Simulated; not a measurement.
# Single-point calculation, with input and output: Bi2Se3

System: Bi2Se3 (R-3m, 5 atoms in the cell).
Method: DFT PBE+D3(BJ), scalar-relativistic, plane waves, PAW, no spin polarisation.

The structure was built on a prototype by a generator; it need not be a known phase. Figures and captions count atoms from 1; the log counts them from 0 in places.

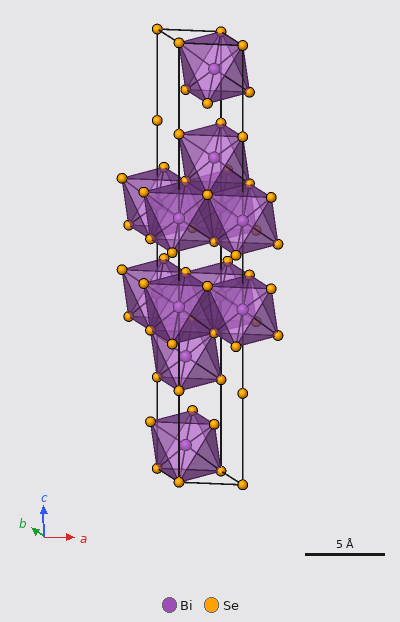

The structure (polyhedral view of the cell 3 times as large as that of the calculation, set on its symmetry axes, seen slightly off an axis; polyhedra are completed across the faces of the cell). An atom can appear more than once, as a periodic image.

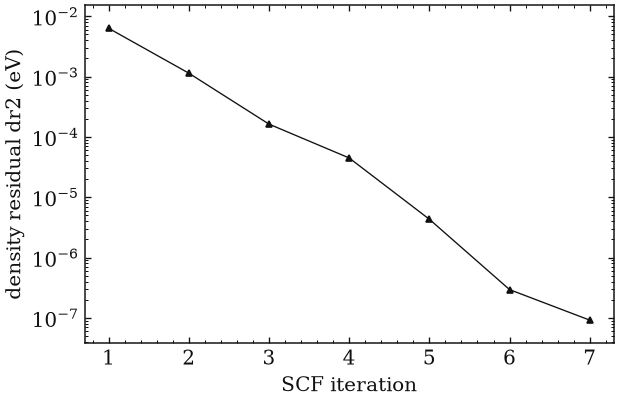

Convergence of the self-consistent field: density residual dr2 against the SCF iteration. The residual falls at every step.

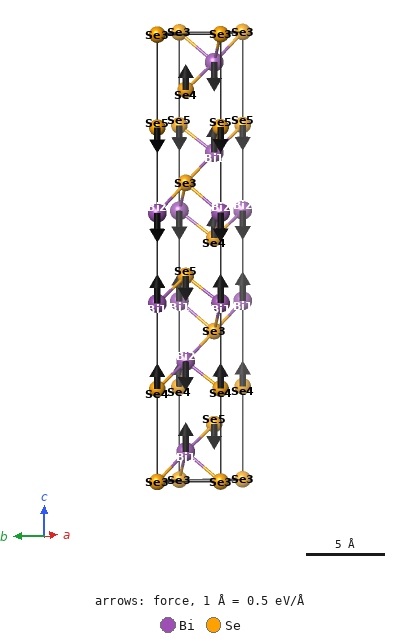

Forces on the atoms as black arrows (ball-and-stick view of the cell 3 times as large as that of the calculation, set on its symmetry axes, seen at an oblique angle; atoms are numbered from 1 in the order of the input). The largest act on Bi1, Bi2 (0.95 eV/Å); Se4, Se5 (0.83 eV/Å). The geometry is not a stationary point of this energy.

These pictures come from the run below.

## Input file
```yaml
crystal:
  lattice:
    - [2.0664066107, 1.193040413, 9.5924512478]
    - [-2.0664066107, 1.193040413, 9.5924512478]
    - [0.0, -2.3860808258, 9.5924512478]
  atoms:
    - { symbol: Bi, position: [0.399, 0.399, 0.399] }
    - { symbol: Bi, position: [0.601, 0.601, 0.601] }
    - { symbol: Se, position: [0.0, 0.0, 0.0] }
    - { symbol: Se, position: [0.208, 0.208, 0.208] }
    - { symbol: Se, position: [0.792, 0.792, 0.792] }
basis:
  ecutwfc: 420
kpoints:
  mp_grid: { grid: [6, 6, 6] }
hamiltonian:
  xc: pbe
  dispersion: d3bj
scf:
  occupations: { method: gaussian, width: 0.1 }
output:
  forces: true
  stress: true
  eigenvalues: true
```

Launch command:
```bash
dft run input.yaml --threads 8 --pin off --max-ram 15360MiB --backend cpu --events-out ev --progress --plain --runs-dir out
```

## What the program printed
```
basis.fft_grid_basis auto: the FFT boxes are laid along the combinations [[1, 0, -1], [0, 1, -1], [0, 0, 1]] of the cell's own vectors, 4.133, 4.133 and 9.885 Å long. The dense box has 30×30×72 points. Along the cell's own vectors, as sized, it would have 72×72×72, 5.76 times as many. Of the 12 symmetry operations that the crystal satisfies within crystal.symmetry.tolerance (time reversal apart; of a slab, those that keep its plane) the dense box along the cell's own vectors carries 12, and the one as laid loses 8 of those. basis.fft_grid_basis: typed keeps the cell's own vectors: state it where this run's energies or levels are differenced outside the engine with another run's, or held beside a run that keeps those vectors.
Engine: dft, aarch64-unknown-linux-gnu
Pseudopotentials: kind: paw
Pseudopotential: Bi, paw, valence charge 15, recommended cutoff 420 eV (normal), Bi.paw
Pseudopotential: Se, paw, valence charge 16, recommended cutoff 420 eV (normal), Se.paw
Functional definition: PBE
  parameter kappa = 0.804
  parameter beta = 0.06672455060314922
  exchange = pbe_x(kappa = kappa, mu = beta*pi^2/3)
  correlation = pbe_c(beta = beta)
Crystal: 5 atoms, lattice volume = 141.890 Å³
Basis set: ecut = 420 eV, 2757 PW (Γ), FFT grids on a1−a3, a2−a3, a3, exchange–correlation on 60×60×144 points (8 copies of the dense FFT grid, shifted against one another)
Bands: 47, of which v1, the nominal top of the filled ones, is band 39 counted from 1 (38 counted from 0)
Symmetry: 12 space group operations
Space group: R-3m (ITA 166), of the structure as read, at distance tolerance 5.2e-5 Å
k-points: 32 of 216
Non-local potential: Bi, projectors of the file, l = 0: 2, l = 1: 2, l = 2: 2, l = 3: 2
Non-local potential: Se, projectors of the file, l = 0: 2, l = 1: 2, l = 2: 3, l = 3: 1
PAW form: soft (Blöchl's): semilocal exchange-correlation on the pseudo side does not see the compensation charge
PAW one-centre angular grid: Bi, 590 points (default); XC on 64 Gauss nodes
PAW one-centre angular grid: Se, 590 points (default); XC on 64 Gauss nodes
Initial density: superposition of atomic densities (neutral atoms: chi_scale 0, normalization atom), corrected by the library's trained network
Initial wavefunctions: pseudopotential atomic-orbital guess
Functional: x = pbe(κ = 0.804, μ = 0.2195149727645171), c = pbe(β = 0.06672455060314922)
SCF iter   1: F=—  HF=-41204.104305 eV  |F-HF|=—  |Δ(HF+E_count)|=         —  Δρ=1.17e-3  dr2=6.32e-3  ethr=1.77e-3  ⟨swp⟩=8.3  Hψ=6027  notcnv=0
preconditioner: auto → Resta (q_TF=auto, 2.469 Å⁻¹)  ε∞=4.2  [insulator: Δε(μ)=0.168 eV  Ē_g=9.216 eV  σ=0.100 eV  W_gap=0.77  n_scr=36 (ndim 8)  ℏωp=16.5 eV  f_vac=0.025  D(μ)=0.05/eV (n_scr^D=0)  ε∞_Penn≈4.2]
SCF iter   2: F=—  HF=-41204.102374 eV  |F-HF|=—  |Δ(HF+E_count)|=   1.93e-3  Δρ=6.48e-4  dr2=1.14e-3  ethr=8.10e-6  ⟨swp⟩=2.0  Hψ=2515  notcnv=0
SCF iter   3: F=—  HF=-41204.102379 eV  |F-HF|=—  |Δ(HF+E_count)|=   4.92e-6  Δρ=3.47e-4  dr2=1.63e-4  ethr=1.46e-6  ⟨swp⟩=1.7  Hψ=1552  notcnv=0
automatic band count: iteration 3 solves 46 bands in place of 47: the levels show a gap, and the empty bands left out lie too high to hold charge; the band table lists the bands solved (type scf.n_extra_bands for more)
SCF iter   4: F=—  HF=-41204.102532 eV  |F-HF|=—  |Δ(HF+E_count)|=   1.53e-4  Δρ=1.38e-4  dr2=4.48e-5  ethr=2.09e-7  ⟨swp⟩=2.2  Hψ=2640  notcnv=0
SCF iter   5: F=—  HF=-41204.102552 eV  |F-HF|=—  |Δ(HF+E_count)|=   2.06e-5  Δρ=5.41e-5  dr2=4.32e-6  ethr=5.74e-8  ⟨swp⟩=2.0  Hψ=2701  notcnv=0
SCF iter   6: F=—  HF=-41204.102554 eV  |F-HF|=—  |Δ(HF+E_count)|=   1.96e-6  Δρ=1.45e-5  dr2=2.95e-7  ethr=5.54e-9  ⟨swp⟩=2.0  Hψ=2221  notcnv=0
SCF iter   7: F=-41204.102554 eV  HF=-41204.102554 eV  |F-HF|=7.02e-9  |Δ(HF+E_count)|=   1.41e-7  Δρ=8.19e-6  dr2=9.20e-8  ethr=1.28e-10  ⟨swp⟩=8.0  Hψ=6659  notcnv=0
SCF 1 converged in 7 iterations: F = -41204.102554 eV  dr2 = 9.20e-8
  greatest PAW one-centre occupation: 1.000 electrons in one spin orbital (limit 2), on the Se atom at site 4 (counted from 0), in its partial waves of l = 2
SCF converged after 7 iterations
Free energy (F): -41204.102554 eV
Harris-Foulkes:  -41204.102554 eV  (|F-HF|=7.02e-9)
Internal energy: -41204.102325 eV  (E = F + TS)
E sigma→0 (E₀):  -41204.102440 eV
Entropy (-TS):   -0.000230 eV (-0.046 meV/atom)
Fermi energy:    9.285137 eV
--- Per-component energies (eV) ---
  E_band       = -1339.519863
  E_kinetic    = 955.382270
  E_local      = -10259.850665  (includes V_loc(G=0)·N_el)
  E_nonlocal   = -663.081851
  E_hartree    = 4563.498390
  E_xc         = -615.793447
  E_vxc        = -583.318612  (∫ρ·V_xc dr)
  E_paw        = -27059.624318  (= ΣΔE_a)
  E_vpaw       = 84.351029  (= ΣTr[D̂ρ^β])
  E_aug_tail   = -0.002654  (compensation charges beyond the density's cutoff)
  E_ewald      = -8122.626500
  E_disp       = -2.003550  (pairwise vdW)
  E_smearing   = -0.000230  (= −TS)
  E_closure    = 0.000000  (closes the sum)
  Σ components = -41204.102554   (vs F -41204.102554, Δ=0.00e0)
--- Forces (eV/Å), atoms counted from 1 ---
  atom   1  Bi     0.00000000     0.00000000     0.94828700
  atom   2  Bi    -0.00000000    -0.00000000    -0.94828700
  atom   3  Se    -0.00000000     0.00000000     0.00000000
  atom   4  Se     0.00000000     0.00000000     0.82560882
  atom   5  Se    -0.00000000    -0.00000000    -0.82560882
  max |Σ_I F_I| component: 1.11e-16 eV/Å
--- Stress (GPa, compression-positive) ---
       -1.239195       0.000000      -0.000000
        0.000000      -1.239195      -0.000000
       -0.000000      -0.000000      -2.677023
  P = ⅓ Tr σ = -1.7185 GPa (-17.185 kbar)
--- Band table (eV; the first three rows and the last of 32) ---
  k-point 0: bands = ["-38.4148", "-38.4085", "-38.4085", "-38.3834", "-38.3834", "-38.2698", "-38.2693", "-38.2636", "-38.2636", "-38.2622", "-38.2622", "-38.2408", "-38.2408", "-38.2407", "-38.2407", "-14.0597", "-14.0597", "-14.0580", "-14.0580", "-14.0456", "-14.0428", "-14.0348", "-14.0348", "-14.0319", "-14.0319", "-5.3060", "-4.2035", "-3.9012", "-0.6777", "0.1074", "6.8150", "6.8164", "7.1297", "7.1297", "7.5131", "7.5131", "8.1205", "8.1205", "9.1945", "9.3758", "10.3724", "10.3724", "11.4739", "11.8450", "11.8450", "14.8562"]
  k-point 1: bands = ["-38.4148", "-38.4085", "-38.4085", "-38.3834", "-38.3834", "-38.2697", "-38.2693", "-38.2636", "-38.2635", "-38.2623", "-38.2622", "-38.2408", "-38.2408", "-38.2407", "-38.2406", "-14.0621", "-14.0597", "-14.0531", "-14.0515", "-14.0424", "-14.0406", "-14.0376", "-14.0363", "-14.0355", "-14.0321", "-5.0615", "-4.0322", "-3.7223", "-0.8065", "-0.1227", "5.7647", "5.9581", "6.3491", "6.5895", "7.4519", "7.7400", "7.8507", "7.9933", "8.4294", "10.5675", "10.8562", "11.0439", "11.3945", "11.7478", "12.3521", "14.0574"]
  k-point 2: bands = ["-38.4148", "-38.4086", "-38.4085", "-38.3834", "-38.3833", "-38.2696", "-38.2694", "-38.2637", "-38.2634", "-38.2624", "-38.2621", "-38.2409", "-38.2408", "-38.2406", "-38.2405", "-14.0693", "-14.0649", "-14.0490", "-14.0433", "-14.0414", "-14.0390", "-14.0370", "-14.0324", "-14.0322", "-14.0293", "-4.3878", "-3.6578", "-3.2918", "-1.3171", "-0.7074", "4.2698", "5.4813", "5.5295", "6.0196", "6.5751", "6.6745", "7.5910", "7.9941", "8.5272", "10.1096", "10.8360", "11.2059", "12.2899", "12.6077", "13.1530", "13.2970"]
  k-point 31: bands = ["-38.4148", "-38.4085", "-38.4085", "-38.3834", "-38.3834", "-38.2698", "-38.2693", "-38.2636", "-38.2636", "-38.2622", "-38.2622", "-38.2408", "-38.2408", "-38.2407", "-38.2407", "-14.0597", "-14.0597", "-14.0580", "-14.0580", "-14.0455", "-14.0429", "-14.0348", "-14.0348", "-14.0319", "-14.0319", "-5.1878", "-4.6819", "-3.3645", "-1.2224", "0.5364", "6.1712", "7.1005", "7.1005", "7.7016", "7.7016", "7.7059", "7.8951", "7.8951", "8.3717", "10.1876", "10.7253", "10.7253", "11.1541", "11.4685", "11.4685", "14.6181"]
```

## Key numbers

```json
{"quantity": "outcome", "value": "converged"}
{"quantity": "space group (tolerance 0.01 Å)", "value": "R-3m (166)"}
{"quantity": "electrons treated", "value": "78"}
{"quantity": "free energy", "value": "−41204.1026 eV"}
{"quantity": "Fermi energy", "value": "9.285 eV"}
{"quantity": "gap on the k-point mesh", "value": "0.18 eV"}
{"quantity": "pressure", "value": "−1.72 GPa"}
{"quantity": "largest force (length of the vector)", "value": "0.948 eV/Å"}
{"quantity": "hardware", "value": "8 threads of Arm Neoverse V1, 24 GiB of memory available, shared host"}
{"quantity": "wall time", "value": "1.8 s (CPU time 12 s)"}
{"quantity": "peak memory", "value": "0.69 GiB"}
```

Spin–orbit coupling is left out, which matters for Bi.
